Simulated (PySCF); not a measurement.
# C₆H₆O, SMILES `Oc1ccccc1`: electronic structure

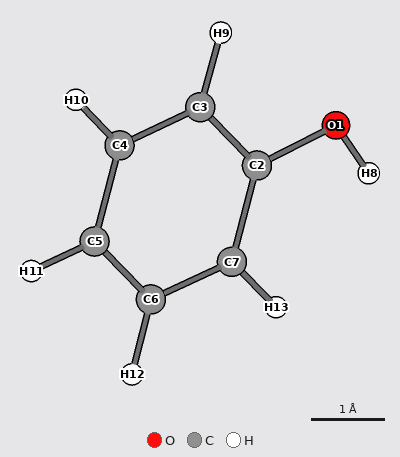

The molecule, with its atoms numbered as below. No frequency check shows the geometry to be a minimum.

Cartesian coordinates (Å):

```
O1      -2.2941   -0.1141    0.0000
C2      -0.9351   -0.0341    0.0000
C3      -0.2060   -1.2193    0.0000
C4       1.1742   -1.1769    0.0000
C5       1.8403    0.0382    0.0000
C6       1.1151    1.2164    0.0000
C7      -0.2681    1.1848    0.0000
H8      -2.6731    0.7731    0.0000
H9      -0.7403   -2.1560    0.0000
H10      1.7345   -2.1000    0.0000
H11      2.9192    0.0662    0.0000
H12      1.6251    2.1686    0.0000
H13     -0.8353    2.1071    0.0000
```

Part 1: Excited states

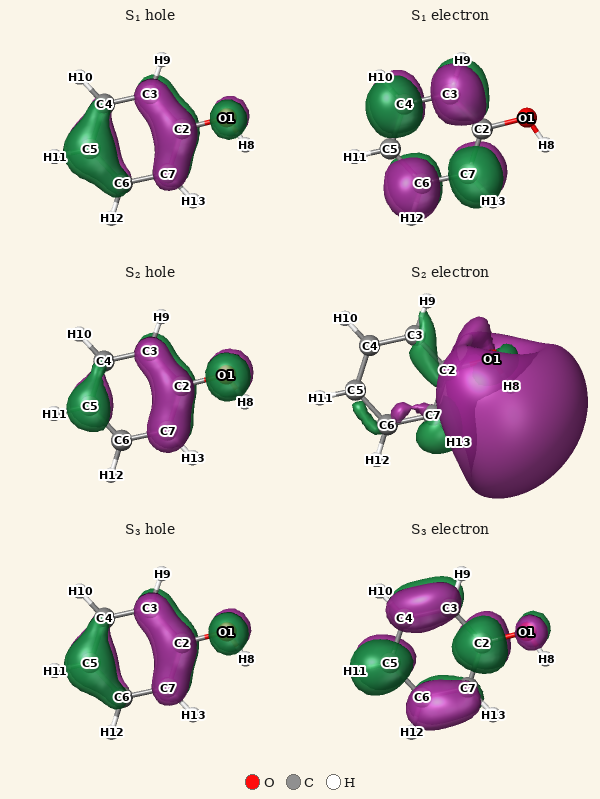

Leading natural transition orbitals (TDA singlet states).

PySCF calculation, LC-wPBE/6-31+G*, gas phase; geometry: GFN2-xTB.

**Describe these excited states.**

By state:
- S₁: 5.53 eV (224 nm), f = 0.038, π → π*; the leading pair carries 72 %; hole on C5 (19 %), C2 and C3 (14 % each) and C7 (14 %), electron on C4 and C6 (17 % each), C3 and C7 (16 % each) and C2 and C5 (11 % each) (shares are of the whole state, not of the leading pair alone); their centroids lie 0.2 Å apart.
- S₂: 6.43 eV (193 nm), f = 0.000 (very weak), partly diffuse acceptor orbital; the leading pair carries 99 %; hole on O1 (29 %), C2 (17 %) and C7 (15 %), electron on H8 (29 %), C7 (18 %) and C2 (16 %) (atom shares of so diffuse an orbital are rough); their centroids lie 2.1 Å apart; S₃ lies within 0.1 eV of it.
- S₃: 6.45 eV (192 nm), f = 0.044, π → π*; the leading pair carries 65 %; hole on C5 (16 %), C3 and C7 (15 % each) and C2 (14 %), electron on C2 (18 %), C5 (16 %) and C4 and C6 (13 % each) (shares are of the whole state, not of the leading pair alone); their centroids lie 0.3 Å apart; S₂ lies within 0.1 eV of it.

Part 2: Localised orbitals

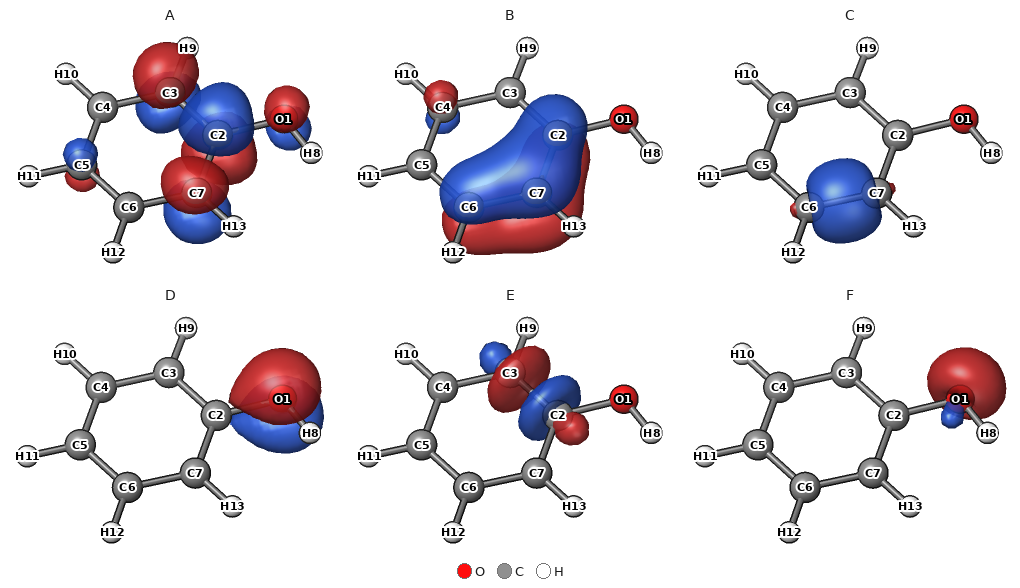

Intrinsic bond orbitals (IBO), occupied and valence-virtual; each surface holds about 80 % of the orbital's density. Energies are diagonal elements of the Fock matrix.

Method: B3LYP/def2-SVPD; geometry: GFN2-xTB; program: PySCF.

**Identify each orbital.**

By panel:
- A: delocalised π* orbital mainly over C2, C7, C3 and O1 (C2 51 %, C7 20 %, C3 19 %; 2.4 eV)
- B: delocalised π orbital mainly over C7, C6 and C2 (C7 53 %, C6 22 %, C2 20 %; −8.4 eV)
- C: σ bond C7–C6 (C7 50 %, C6 49 %; −16.5 eV)
- D: lone pair on O1 (p-type) (O1 94 %, C2 4 %; −9.8 eV)
- E: σ* orbital C3–C2 (C3 50 %, C2 48 %; 14.8 eV)
- F: lone pair on O1 (sp1.5-type) (O1 99 %; −13.8 eV)

**Which has the smallest and which the largest spatial spread?**

Smallest: F (0.73 Å); largest: A (1.42 Å).

Part 3: The π system

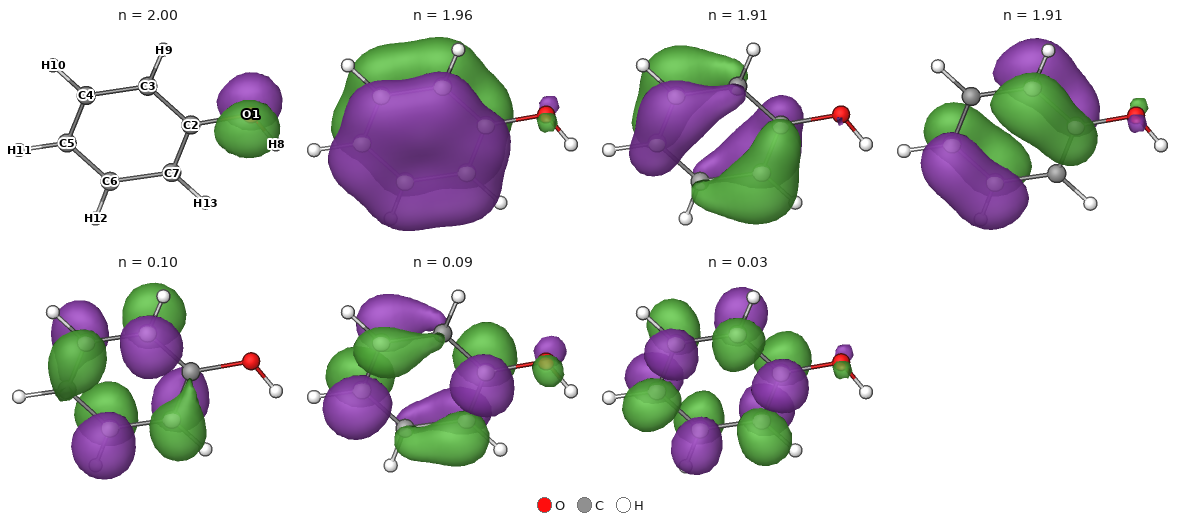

Natural orbitals of the π active space, CASSCF(8,7), singlet state, in order of falling occupation.

Level of theory: cc-pVDZ basis (PySCF), at a geometry from GFN2-xTB.

**How multiconfigurational is the state?**

The leading determinant weighs 0.89; the effective number of unpaired electrons, Σ n²(2−n)², is 0.14; the most occupied of the weakly occupied orbitals holds 0.10 e, as in an ordinary closed-shell π system. The active space lowers the energy by 1.92 eV against Hartree–Fock.

**Where does the lowest triplet lie relative to the singlet, at this geometry and within this active space?**

4.46 eV above it by strongly contracted NEVPT2 (+4.01 eV by CASSCF); a small basis tends to put such gaps a few tenths of an eV too high. This is a vertical energy for π states alone; a state that uses lone pairs or σ orbitals may lie lower.

The PySCF runs shown took 3.2 min, 18 s and 28 s on 1 thread of Intel(R) Xeon(R) 6975P-C (Granite Rapids), with other jobs on the host.
